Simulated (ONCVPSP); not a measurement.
# Pseudopotential generation, with input and output: S

Sulfur (S, Z = 16), core [Ne], reference valence 3s2 3p2.5 (an ion of charge +1.5), valence charge 6. Level asked for: ONCV potential, PBE, scalar-relativistic, made with ONCVPSP 4.0.1.

## The input
```
# ATOM AND REFERENCE CONFIGURATION
# atsym  z   nc   nv     iexc    psfile
  S 16.00    3    2        4      upf
#
#   n    l    f
    1    0    2.00
    2    0    2.00
    2    1    6.00
    3    0    2.00
    3    1    2.50
#
# PSEUDOPOTENTIAL AND OPTIMIZATION
# lmax
    2
#
#   l,   rc,      ep,       ncon, nbas, qcut
    0    1.00    0.00    5    8    6.20
    1    1.10    0.00    4    8    7.20
    2    0.90    0.23    3    6   10.90
#
# LOCAL POTENTIAL
# lloc, lpopt,  rc(5),   dvloc0
    4    5    0.70    0.00
#
# VANDERBILT-KLEINMAN-BYLANDER PROJECTORs
# l, nproj, debl
    0    1    2.70
    1    2    2.60
    2    2    2.60
#
# MODEL CORE CHARGE
# icmod, fcfact, rcfact
    3    1.75    1.30
#
# LOG DERIVATIVE ANALYSIS
# epsh1, epsh2, depsh
   -3.00    5.00    0.02
#
# OUTPUT GRID
# rlmax, drl
    6.00    0.01
#
# TEST CONFIGURATIONS
# ncnf
    4
# nvcnf
#   n    l    f
    2
    3    0    2.00
    3    1    4.00
#
    2
    3    0    2.00
    3    1    3.00
#
    2
    3    0    2.00
    3    1    2.00
#
    2
    3    0    1.00
    3    1    5.00
#
```

Launched with:
```bash
oncvpsp.x < S.dat > S.out
```

## The program's output (extracts)
```
ONCVPSP  (Optimized Norm-Conservinng Vanderbilt PSeudopotential)
scalar-relativistic version 4.0.1

#   n    l    f        energy (Ha)
    1    0    2.00    -8.9112232E+01
    2    0    2.00    -8.4590950E+00
    2    1    6.00    -6.4321493E+00
    3    0    2.00    -1.2260195E+00
    3    1    2.50    -8.1707280E-01

Reference configufation results
  iterations    21
  all-electron total energy (Ha)   -3.98255343D+02

Begin loop to  construct optimized pseudo wave functions
and semi-local pseudopoentials for all angular momenta

Calculating optimized projector #   1

 for l=   0

    Fraction of norm inside rc  0.126892
    Optimizing pswf for qcut=   6.21 a_B^-1,  ecut=  19.27 Ha

optimize: ERROR ps0norm > uunorm, code will stop
```

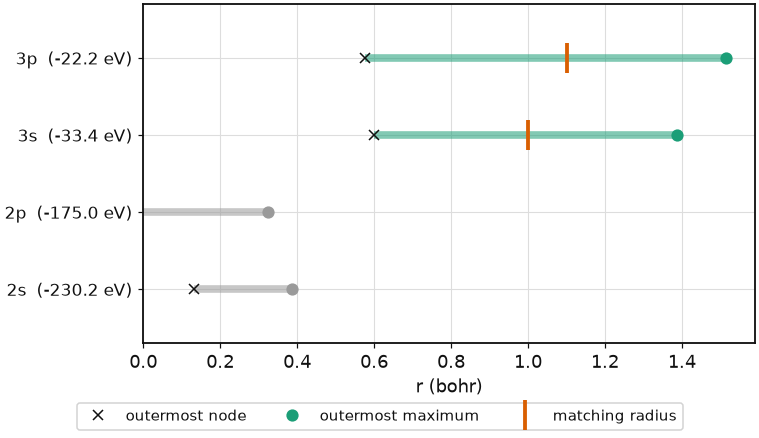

**Figure 1.** Outer shells of the all-electron reference atom: each bar runs from the outermost node (or the nucleus) to the outermost maximum of u(r); the tick is the radius chosen for the pseudo-wave. Shells without a tick have no pseudo-wave of their own. Levels, nodes and maxima are from ld1.x, scalar-relativistic.

- Radii against the shells: 3s: 1.00 bohr, between node and maximum; 3p: 1.10 bohr, between node and maximum.

## Outcome

| quantity | value |
| --- | --- |
| outcome | ended with an error |
| hardware | 1 CPU thread, shared host |

## What went wrong

The generator stopped with the message “optimize: ERROR ps0norm > uunorm, code will stop”. In words: the continuity conditions at rc already need more norm inside rc than the all-electron wave has, so norm conservation cannot be met. It was at work on the s channel when it stopped.

The ONCVPSP run behind this lasted 0.2 s of wall time on one thread (processor not recorded).
